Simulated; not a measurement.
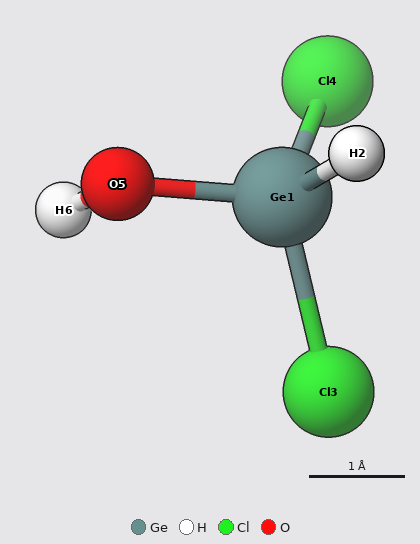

*The starting structure (ball-and-stick view, seen at a tilt; atoms are numbered from 1 in the order of the input). Sticks mark near contacts.*

# Molecular dynamics of GeH2Cl2O (part 1 of 3)

- system: GeH2Cl2O
- method: RKS PBE-D4/def2-mTZVP

It belongs to a series of runs on one base structure; here: dynamics from the start. Figures and captions count atoms from 1; the log counts them from 0 in places.

### The input
```yaml
crystal:
  periodic: [false, false, false]
  atoms:
    - { symbol: Ge, position_ang: [0.003685, -0.002844, 0.221449] }
    - { symbol: H, position_ang: [0.321639, 0.225137, 1.705462] }
    - { symbol: Cl, position_ang: [1.819796, -0.109505, -0.960049] }
    - { symbol: Cl, position_ang: [-1.179685, 1.626243, -0.585599] }
    - { symbol: O, position_ang: [-0.897207, -1.532195, 0.101975] }
    - { symbol: H, position_ang: [-1.142328, -1.749637, -0.818238] }
basis:
  gaussian: { orbitals: def2-mTZVP }
hamiltonian:
  xc: pbe
  dispersion: d4
md:
  timestep: 0.5
  n_steps: 300
  ensemble: nvt_langevin
  temperature: 1500.0
  initial_velocities: maxwell_boltzmann
  seed: 940276
  friction: 0.05
```

Run on 2 threads of Arm Neoverse V2, 24 GiB of memory available, shared host.

Run as:
```bash
dft run input.yaml --threads 2 --pin off --max-ram 3072MiB --backend cpu --events-out ev --progress --plain --runs-dir out
```

### What the program printed
```
Engine: dft, aarch64-unknown-linux-gnu
Functional definition: PBE
  parameter kappa = 0.804
  parameter beta = 0.06672455060314922
  exchange = pbe_x(kappa = kappa, mu = beta*pi^2/3)
  correlation = pbe_c(beta = beta)
1041 factors; their error is unknown
mean field evaluation 1: about -83619.4124 eV, gradient 6.8e1 eV
mean field evaluation 2: about -83546.6598 eV, gradient 1.9e2 eV
mean field evaluation 4: about -83625.8808 eV, gradient 1.8e1 eV
mean field evaluation 8: about -83626.4980 eV, gradient 9.7e-2 eV
mean field evaluation 16: about -83626.4791 eV, gradient 6.6e-5 eV
mean field -83626.47913973 eV, -3073.2164243215 hartree, gradient 6.6e-5 eV, S^2 0.000000; 0 other end points of the search recorded, 0 dependent functions left out
the calculation of the forces begins
reference -83626.47917563 eV, -3073.2164256407 hartree; 38, 38 occupied and 72, 72 virtual orbitals, 1041 factors
md step     0: t =     0.00 fs  T =  1250.0 K  F+E_penalty+E_count = -83626.63974362 eV  E_kin = 0.969450 eV  (27 SCF iters)
these checks for a lower state are left out or cut short: starts, cluster_reference, orbital_swaps, neighbouring_geometries, increment
1041 factors; their error is unknown
mean field -83626.46565595 eV, -3073.2159288018 hartree, gradient 1.8e-5 eV, S^2 0.000000; 0 other end points of the search recorded, 0 dependent functions left out
the calculation of the forces begins
reference -83626.46569169 eV, -3073.2159301152 hartree; 38, 38 occupied and 72, 72 virtual orbitals, 1041 factors
md step     1: t =     0.50 fs  T =  1257.9 K  F+E_penalty+E_count = -83626.62628712 eV  E_kin = 0.975584 eV  (29 SCF iters, 3 dispersion substeps)
[... from here on the SCF iterations and repeated set-up lines of each step are left out, up to the last step ...]
md step     2: t =     1.00 fs  T =  1196.7 K  F+E_penalty+E_count = -83626.58058434 eV  E_kin = 0.928111 eV  (28 SCF iters, 3 dispersion substeps)
md step     3: t =     1.50 fs  T =  1045.6 K  F+E_penalty+E_count = -83626.50705425 eV  E_kin = 0.810924 eV  (30 SCF iters, 3 dispersion substeps)
md step     4: t =     2.00 fs  T =  1157.2 K  F+E_penalty+E_count = -83626.42849084 eV  E_kin = 0.897514 eV  (28 SCF iters, 3 dispersion substeps)
md step     5: t =     2.50 fs  T =  1073.8 K  F+E_penalty+E_count = -83626.36848214 eV  E_kin = 0.832818 eV  (29 SCF iters, 3 dispersion substeps)
md step     6: t =     3.00 fs  T =   961.0 K  F+E_penalty+E_count = -83626.35058526 eV  E_kin = 0.745329 eV  (28 SCF iters, 3 dispersion substeps)
md step     7: t =     3.50 fs  T =  1001.0 K  F+E_penalty+E_count = -83626.35676154 eV  E_kin = 0.776336 eV  (29 SCF iters, 3 dispersion substeps)
md step     8: t =     4.00 fs  T =  1094.0 K  F+E_penalty+E_count = -83626.36288597 eV  E_kin = 0.848453 eV  (30 SCF iters, 3 dispersion substeps)
md step     9: t =     4.50 fs  T =  1121.4 K  F+E_penalty+E_count = -83626.34978574 eV  E_kin = 0.869712 eV  (29 SCF iters, 3 dispersion substeps)
md step    10: t =     5.00 fs  T =   949.4 K  F+E_penalty+E_count = -83626.32371417 eV  E_kin = 0.736336 eV  (29 SCF iters, 3 dispersion substeps)
md step    11: t =     5.50 fs  T =  1021.2 K  F+E_penalty+E_count = -83626.28441060 eV  E_kin = 0.791999 eV  (29 SCF iters, 3 dispersion substeps)
md step    12: t =     6.00 fs  T =  1049.0 K  F+E_penalty+E_count = -83626.23503930 eV  E_kin = 0.813599 eV  (29 SCF iters, 3 dispersion substeps)
md step    13: t =     6.50 fs  T =   980.8 K  F+E_penalty+E_count = -83626.19077652 eV  E_kin = 0.760642 eV  (30 SCF iters, 3 dispersion substeps)
md step    14: t =     7.00 fs  T =  1049.6 K  F+E_penalty+E_count = -83626.15906076 eV  E_kin = 0.813997 eV  (30 SCF iters, 3 dispersion substeps)
md step    15: t =     7.50 fs  T =  1147.2 K  F+E_penalty+E_count = -83626.13101768 eV  E_kin = 0.889741 eV  (30 SCF iters, 3 dispersion substeps)
md step    16: t =     8.00 fs  T =  1160.8 K  F+E_penalty+E_count = -83626.11863817 eV  E_kin = 0.900288 eV  (30 SCF iters, 3 dispersion substeps)
md step    17: t =     8.50 fs  T =  1406.0 K  F+E_penalty+E_count = -83626.12216159 eV  E_kin = 1.090425 eV  (30 SCF iters, 3 dispersion substeps)
md step    18: t =     9.00 fs  T =  1252.9 K  F+E_penalty+E_count = -83626.12625636 eV  E_kin = 0.971713 eV  (31 SCF iters, 3 dispersion substeps)
md step    19: t =     9.50 fs  T =  1014.9 K  F+E_penalty+E_count = -83626.11899676 eV  E_kin = 0.787103 eV  (30 SCF iters, 3 dispersion substeps)
md step    20: t =    10.00 fs  T =  1165.7 K  F+E_penalty+E_count = -83626.08033178 eV  E_kin = 0.904033 eV  (29 SCF iters, 3 dispersion substeps)
md step    21: t =    10.50 fs  T =   926.4 K  F+E_penalty+E_count = -83625.98233060 eV  E_kin = 0.718490 eV  (29 SCF iters, 3 dispersion substeps)
md step    22: t =    11.00 fs  T =   732.6 K  F+E_penalty+E_count = -83625.85073360 eV  E_kin = 0.568197 eV  (29 SCF iters, 3 dispersion substeps)
md step    23: t =    11.50 fs  T =   715.7 K  F+E_penalty+E_count = -83625.75070361 eV  E_kin = 0.555073 eV  (29 SCF iters, 3 dispersion substeps)
md step    24: t =    12.00 fs  T =   647.1 K  F+E_penalty+E_count = -83625.72367119 eV  E_kin = 0.501897 eV  (30 SCF iters, 3 dispersion substeps)
md step    25: t =    12.50 fs  T =   624.1 K  F+E_penalty+E_count = -83625.79059673 eV  E_kin = 0.484003 eV  (30 SCF iters, 3 dispersion substeps)
md step    26: t =    13.00 fs  T =   827.7 K  F+E_penalty+E_count = -83625.91580260 eV  E_kin = 0.641912 eV  (28 SCF iters, 3 dispersion substeps)
md step    27: t =    13.50 fs  T =   961.3 K  F+E_penalty+E_count = -83626.02198866 eV  E_kin = 0.745515 eV  (29 SCF iters, 3 dispersion substeps)
md step    28: t =    14.00 fs  T =   964.6 K  F+E_penalty+E_count = -83626.07230495 eV  E_kin = 0.748106 eV  (29 SCF iters, 3 dispersion substeps)
md step    29: t =    14.50 fs  T =   802.7 K  F+E_penalty+E_count = -83626.06268295 eV  E_kin = 0.622536 eV  (29 SCF iters, 3 dispersion substeps)
md step    30: t =    15.00 fs  T =   830.7 K  F+E_penalty+E_count = -83626.01761962 eV  E_kin = 0.644227 eV  (30 SCF iters, 3 dispersion substeps)
md step    31: t =    15.50 fs  T =   803.9 K  F+E_penalty+E_count = -83625.96002060 eV  E_kin = 0.623497 eV  (30 SCF iters, 3 dispersion substeps)
md step    32: t =    16.00 fs  T =   781.9 K  F+E_penalty+E_count = -83625.91704280 eV  E_kin = 0.606405 eV  (30 SCF iters, 3 dispersion substeps)
md step    33: t =    16.50 fs  T =   719.1 K  F+E_penalty+E_count = -83625.91534679 eV  E_kin = 0.557711 eV  (30 SCF iters, 3 dispersion substeps)
md step    34: t =    17.00 fs  T =   815.6 K  F+E_penalty+E_count = -83625.96272152 eV  E_kin = 0.632581 eV  (30 SCF iters, 3 dispersion substeps)
md step    35: t =    17.50 fs  T =  1030.5 K  F+E_penalty+E_count = -83626.04332499 eV  E_kin = 0.799205 eV  (29 SCF iters, 3 dispersion substeps)
md step    36: t =    18.00 fs  T =  1088.5 K  F+E_penalty+E_count = -83626.12197637 eV  E_kin = 0.844205 eV  (29 SCF iters, 3 dispersion substeps)
md step    37: t =    18.50 fs  T =   988.9 K  F+E_penalty+E_count = -83626.17505140 eV  E_kin = 0.766915 eV  (29 SCF iters, 3 dispersion substeps)
md step    38: t =    19.00 fs  T =  1023.0 K  F+E_penalty+E_count = -83626.18256959 eV  E_kin = 0.793391 eV  (29 SCF iters, 3 dispersion substeps)
md step    39: t =    19.50 fs  T =  1238.9 K  F+E_penalty+E_count = -83626.14092248 eV  E_kin = 0.960879 eV  (28 SCF iters, 3 dispersion substeps)
md step    40: t =    20.00 fs  T =  1473.6 K  F+E_penalty+E_count = -83626.10087079 eV  E_kin = 1.142891 eV  (29 SCF iters, 3 dispersion substeps)
md step    41: t =    20.50 fs  T =  1703.6 K  F+E_penalty+E_count = -83626.11413268 eV  E_kin = 1.321273 eV  (29 SCF iters, 3 dispersion substeps)
md step    42: t =    21.00 fs  T =  1731.3 K  F+E_penalty+E_count = -83626.17811852 eV  E_kin = 1.342727 eV  (29 SCF iters, 3 dispersion substeps)
md step    43: t =    21.50 fs  T =  1762.5 K  F+E_penalty+E_count = -83626.24756427 eV  E_kin = 1.366918 eV  (29 SCF iters, 3 dispersion substeps)
md step    44: t =    22.00 fs  T =  1884.7 K  F+E_penalty+E_count = -83626.29497704 eV  E_kin = 1.461732 eV  (29 SCF iters, 3 dispersion substeps)
md step    45: t =    22.50 fs  T =  1762.9 K  F+E_penalty+E_count = -83626.29192600 eV  E_kin = 1.367204 eV  (28 SCF iters, 3 dispersion substeps)
md step    46: t =    23.00 fs  T =  1678.3 K  F+E_penalty+E_count = -83626.24893580 eV  E_kin = 1.301618 eV  (29 SCF iters, 3 dispersion substeps)
md step    47: t =    23.50 fs  T =  1463.9 K  F+E_penalty+E_count = -83626.18544893 eV  E_kin = 1.135352 eV  (30 SCF iters, 3 dispersion substeps)
md step    48: t =    24.00 fs  T =  1555.9 K  F+E_penalty+E_count = -83626.11894153 eV  E_kin = 1.206677 eV  (30 SCF iters, 3 dispersion substeps)
md step    49: t =    24.50 fs  T =  1457.5 K  F+E_penalty+E_count = -83626.06207114 eV  E_kin = 1.130366 eV  (30 SCF iters, 3 dispersion substeps)
md step    50: t =    25.00 fs  T =  1489.8 K  F+E_penalty+E_count = -83626.01569757 eV  E_kin = 1.155395 eV  (29 SCF iters, 3 dispersion substeps)
md step    51: t =    25.50 fs  T =  1520.1 K  F+E_penalty+E_count = -83625.98150689 eV  E_kin = 1.178930 eV  (29 SCF iters, 3 dispersion substeps)
md step    52: t =    26.00 fs  T =  1538.8 K  F+E_penalty+E_count = -83625.96915401 eV  E_kin = 1.193396 eV  (29 SCF iters, 3 dispersion substeps)
md step    53: t =    26.50 fs  T =  1569.7 K  F+E_penalty+E_count = -83625.98124104 eV  E_kin = 1.217422 eV  (29 SCF iters, 3 dispersion substeps)
md step    54: t =    27.00 fs  T =  1708.1 K  F+E_penalty+E_count = -83626.01471942 eV  E_kin = 1.324744 eV  (29 SCF iters, 3 dispersion substeps)
md step    55: t =    27.50 fs  T =  1968.0 K  F+E_penalty+E_count = -83626.06809178 eV  E_kin = 1.526324 eV  (29 SCF iters, 3 dispersion substeps)
md step    56: t =    28.00 fs  T =  1787.4 K  F+E_penalty+E_count = -83626.13132694 eV  E_kin = 1.386202 eV  (29 SCF iters, 3 dispersion substeps)
md step    57: t =    28.50 fs  T =  1747.1 K  F+E_penalty+E_count = -83626.19198504 eV  E_kin = 1.355017 eV  (29 SCF iters, 3 dispersion substeps)
md step    58: t =    29.00 fs  T =  1656.0 K  F+E_penalty+E_count = -83626.24228434 eV  E_kin = 1.284353 eV  (29 SCF iters, 3 dispersion substeps)
md step    59: t =    29.50 fs  T =  1627.9 K  F+E_penalty+E_count = -83626.28272011 eV  E_kin = 1.262511 eV  (29 SCF iters, 3 dispersion substeps)
md step    60: t =    30.00 fs  T =  1605.2 K  F+E_penalty+E_count = -83626.32172505 eV  E_kin = 1.244936 eV  (29 SCF iters, 3 dispersion substeps)
md step    61: t =    30.50 fs  T =  1679.4 K  F+E_penalty+E_count = -83626.35046106 eV  E_kin = 1.302470 eV  (30 SCF iters, 3 dispersion substeps)
md step    62: t =    31.00 fs  T =  1662.1 K  F+E_penalty+E_count = -83626.35861791 eV  E_kin = 1.289097 eV  (30 SCF iters, 3 dispersion substeps)
md step    63: t =    31.50 fs  T =  1778.2 K  F+E_penalty+E_count = -83626.35085108 eV  E_kin = 1.379138 eV  (29 SCF iters, 3 dispersion substeps)
md step    64: t =    32.00 fs  T =  1590.1 K  F+E_penalty+E_count = -83626.33207076 eV  E_kin = 1.233237 eV  (29 SCF iters, 3 dispersion substeps)
md step    65: t =    32.50 fs  T =  1560.9 K  F+E_penalty+E_count = -83626.30484570 eV  E_kin = 1.210543 eV  (28 SCF iters, 3 dispersion substeps)
md step    66: t =    33.00 fs  T =  1381.3 K  F+E_penalty+E_count = -83626.28157909 eV  E_kin = 1.071264 eV  (30 SCF iters, 3 dispersion substeps)
md step    67: t =    33.50 fs  T =  1365.6 K  F+E_penalty+E_count = -83626.27161721 eV  E_kin = 1.059096 eV  (30 SCF iters, 3 dispersion substeps)
md step    68: t =    34.00 fs  T =  1489.6 K  F+E_penalty+E_count = -83626.25194927 eV  E_kin = 1.155241 eV  (30 SCF iters, 3 dispersion substeps)
md step    69: t =    34.50 fs  T =  1700.6 K  F+E_penalty+E_count = -83626.21700763 eV  E_kin = 1.318901 eV  (30 SCF iters, 3 dispersion substeps)
md step    70: t =    35.00 fs  T =  1818.9 K  F+E_penalty+E_count = -83626.17721077 eV  E_kin = 1.410682 eV  (30 SCF iters, 3 dispersion substeps)
md step    71: t =    35.50 fs  T =  2035.3 K  F+E_penalty+E_count = -83626.14216381 eV  E_kin = 1.578530 eV  (30 SCF iters, 3 dispersion substeps)
md step    72: t =    36.00 fs  T =  1988.5 K  F+E_penalty+E_count = -83626.11636514 eV  E_kin = 1.542218 eV  (30 SCF iters, 3 dispersion substeps)
md step    73: t =    36.50 fs  T =  1828.6 K  F+E_penalty+E_count = -83626.10655566 eV  E_kin = 1.418222 eV  (30 SCF iters, 3 dispersion substeps)
md step    74: t =    37.00 fs  T =  1674.1 K  F+E_penalty+E_count = -83626.11197324 eV  E_kin = 1.298338 eV  (30 SCF iters, 3 dispersion substeps)
md step    75: t =    37.50 fs  T =  1709.5 K  F+E_penalty+E_count = -83626.12601292 eV  E_kin = 1.325821 eV  (30 SCF iters, 3 dispersion substeps)
md step    76: t =    38.00 fs  T =  1807.3 K  F+E_penalty+E_count = -83626.14639506 eV  E_kin = 1.401632 eV  (29 SCF iters, 3 dispersion substeps)
md step    77: t =    38.50 fs  T =  1921.3 K  F+E_penalty+E_count = -83626.18046367 eV  E_kin = 1.490066 eV  (30 SCF iters, 3 dispersion substeps)
md step    78: t =    39.00 fs  T =  1930.4 K  F+E_penalty+E_count = -83626.21317763 eV  E_kin = 1.497134 eV  (29 SCF iters, 3 dispersion substeps)
md step    79: t =    39.50 fs  T =  2005.5 K  F+E_penalty+E_count = -83626.24069386 eV  E_kin = 1.555387 eV  (29 SCF iters, 3 dispersion substeps)
md step    80: t =    40.00 fs  T =  1826.0 K  F+E_penalty+E_count = -83626.24720814 eV  E_kin = 1.416145 eV  (29 SCF iters, 3 dispersion substeps)
md step    81: t =    40.50 fs  T =  1821.3 K  F+E_penalty+E_count = -83626.21477242 eV  E_kin = 1.412528 eV  (30 SCF iters, 3 dispersion substeps)
md step    82: t =    41.00 fs  T =  1844.3 K  F+E_penalty+E_count = -83626.14915727 eV  E_kin = 1.430338 eV  (30 SCF iters, 3 dispersion substeps)
md step    83: t =    41.50 fs  T =  1740.3 K  F+E_penalty+E_count = -83626.05990097 eV  E_kin = 1.349711 eV  (30 SCF iters, 3 dispersion substeps)
md step    84: t =    42.00 fs  T =  1728.7 K  F+E_penalty+E_count = -83625.96879865 eV  E_kin = 1.340699 eV  (30 SCF iters, 3 dispersion substeps)
md step    85: t =    42.50 fs  T =  1825.9 K  F+E_penalty+E_count = -83625.93399440 eV  E_kin = 1.416069 eV  (30 SCF iters, 3 dispersion substeps)
md step    86: t =    43.00 fs  T =  2195.7 K  F+E_penalty+E_count = -83625.96114954 eV  E_kin = 1.702892 eV  (30 SCF iters, 3 dispersion substeps)
md step    87: t =    43.50 fs  T =  1987.5 K  F+E_penalty+E_count = -83625.99798439 eV  E_kin = 1.541415 eV  (30 SCF iters, 3 dispersion substeps)
md step    88: t =    44.00 fs  T =  2211.2 K  F+E_penalty+E_count = -83626.03384568 eV  E_kin = 1.714924 eV  (30 SCF iters, 3 dispersion substeps)
md step    89: t =    44.50 fs  T =  2146.6 K  F+E_penalty+E_count = -83626.04130973 eV  E_kin = 1.664851 eV  (30 SCF iters, 3 dispersion substeps)
md step    90: t =    45.00 fs  T =  2166.7 K  F+E_penalty+E_count = -83626.02593815 eV  E_kin = 1.680430 eV  (30 SCF iters, 3 dispersion substeps)
md step    91: t =    45.50 fs  T =  1921.7 K  F+E_penalty+E_count = -83626.01706308 eV  E_kin = 1.490381 eV  (30 SCF iters, 3 dispersion substeps)
md step    92: t =    46.00 fs  T =  1728.3 K  F+E_penalty+E_count = -83626.02401076 eV  E_kin = 1.340415 eV  (30 SCF iters, 3 dispersion substeps)
md step    93: t =    46.50 fs  T =  1735.2 K  F+E_penalty+E_count = -83626.04379907 eV  E_kin = 1.345755 eV  (29 SCF iters, 3 dispersion substeps)
md step    94: t =    47.00 fs  T =  1762.8 K  F+E_penalty+E_count = -83626.06388900 eV  E_kin = 1.367139 eV  (29 SCF iters, 3 dispersion substeps)
md step    95: t =    47.50 fs  T =  1705.1 K  F+E_penalty+E_count = -83626.08265831 eV  E_kin = 1.322377 eV  (29 SCF iters, 3 dispersion substeps)
md step    96: t =    48.00 fs  T =  1953.3 K  F+E_penalty+E_count = -83626.10521424 eV  E_kin = 1.514920 eV  (29 SCF iters, 3 dispersion substeps)
md step    97: t =    48.50 fs  T =  1975.5 K  F+E_penalty+E_count = -83626.12804442 eV  E_kin = 1.532132 eV  (29 SCF iters, 3 dispersion substeps)
md step    98: t =    49.00 fs  T =  2123.6 K  F+E_penalty+E_count = -83626.14247528 eV  E_kin = 1.646949 eV  (28 SCF iters, 3 dispersion substeps)
md step    99: t =    49.50 fs  T =  2496.9 K  F+E_penalty+E_count = -83626.13447938 eV  E_kin = 1.936480 eV  (28 SCF iters, 3 dispersion substeps)
md step   100: t =    50.00 fs  T =  2688.4 K  F+E_penalty+E_count = -83626.10242942 eV  E_kin = 2.085038 eV  (30 SCF iters, 3 dispersion substeps)
md step   101: t =    50.50 fs  T =  2437.3 K  F+E_penalty+E_count = -83626.05667350 eV  E_kin = 1.890285 eV  (30 SCF iters, 3 dispersion substeps)
md step   102: t =    51.00 fs  T =  2388.8 K  F+E_penalty+E_count = -83626.02497711 eV  E_kin = 1.852665 eV  (30 SCF iters, 3 dispersion substeps)
md step   103: t =    51.50 fs  T =  2335.5 K  F+E_penalty+E_count = -83626.00774144 eV  E_kin = 1.811356 eV  (30 SCF iters, 3 dispersion substeps)
md step   104: t =    52.00 fs  T =  2339.9 K  F+E_penalty+E_count = -83625.99619275 eV  E_kin = 1.814767 eV  (30 SCF iters, 3 dispersion substeps)
md step   105: t =    52.50 fs  T =  2232.0 K  F+E_penalty+E_count = -83625.96758479 eV  E_kin = 1.731063 eV  (30 SCF iters, 3 dispersion substeps)
md step   106: t =    53.00 fs  T =  2331.5 K  F+E_penalty+E_count = -83625.91236487 eV  E_kin = 1.808220 eV  (30 SCF iters, 3 dispersion substeps)
md step   107: t =    53.50 fs  T =  2309.0 K  F+E_penalty+E_count = -83625.83693821 eV  E_kin = 1.790777 eV  (30 SCF iters, 3 dispersion substeps)
md step   108: t =    54.00 fs  T =  2024.5 K  F+E_penalty+E_count = -83625.75615689 eV  E_kin = 1.570135 eV  (29 SCF iters, 3 dispersion substeps)
md step   109: t =    54.50 fs  T =  1943.1 K  F+E_penalty+E_count = -83625.68500923 eV  E_kin = 1.506998 eV  (30 SCF iters, 3 dispersion substeps)
md step   110: t =    55.00 fs  T =  1967.1 K  F+E_penalty+E_count = -83625.62344538 eV  E_kin = 1.525586 eV  (30 SCF iters, 3 dispersion substeps)
md step   111: t =    55.50 fs  T =  1800.4 K  F+E_penalty+E_count = -83625.57393960 eV  E_kin = 1.396321 eV  (30 SCF iters, 3 dispersion substeps)
md step   112: t =    56.00 fs  T =  2075.6 K  F+E_penalty+E_count = -83625.54175948 eV  E_kin = 1.609791 eV  (30 SCF iters, 3 dispersion substeps)
md step   113: t =    56.50 fs  T =  2047.5 K  F+E_penalty+E_count = -83625.52809095 eV  E_kin = 1.587963 eV  (30 SCF iters, 3 dispersion substeps)
md step   114: t =    57.00 fs  T =  2072.9 K  F+E_penalty+E_count = -83625.52729187 eV  E_kin = 1.607668 eV  (30 SCF iters, 3 dispersion substeps)
md step   115: t =    57.50 fs  T =  2043.7 K  F+E_penalty+E_count = -83625.53093738 eV  E_kin = 1.585027 eV  (30 SCF iters, 3 dispersion substeps)
md step   116: t =    58.00 fs  T =  2733.5 K  F+E_penalty+E_count = -83625.51789992 eV  E_kin = 2.120003 eV  (30 SCF iters, 3 dispersion substeps)
md step   117: t =    58.50 fs  T =  2810.6 K  F+E_penalty+E_count = -83625.48295540 eV  E_kin = 2.179758 eV  (30 SCF iters, 3 dispersion substeps)
md step   118: t =    59.00 fs  T =  2659.3 K  F+E_penalty+E_count = -83625.42993645 eV  E_kin = 2.062439 eV  (30 SCF iters, 3 dispersion substeps)
```

Cost: the PBE-D4/def2-mTZVP dynamics run behind this (6 atoms in its input) took 9 min of wall time on 2 threads of Arm Neoverse V2. The machine was shared, so the time is rough. The program was a development build.
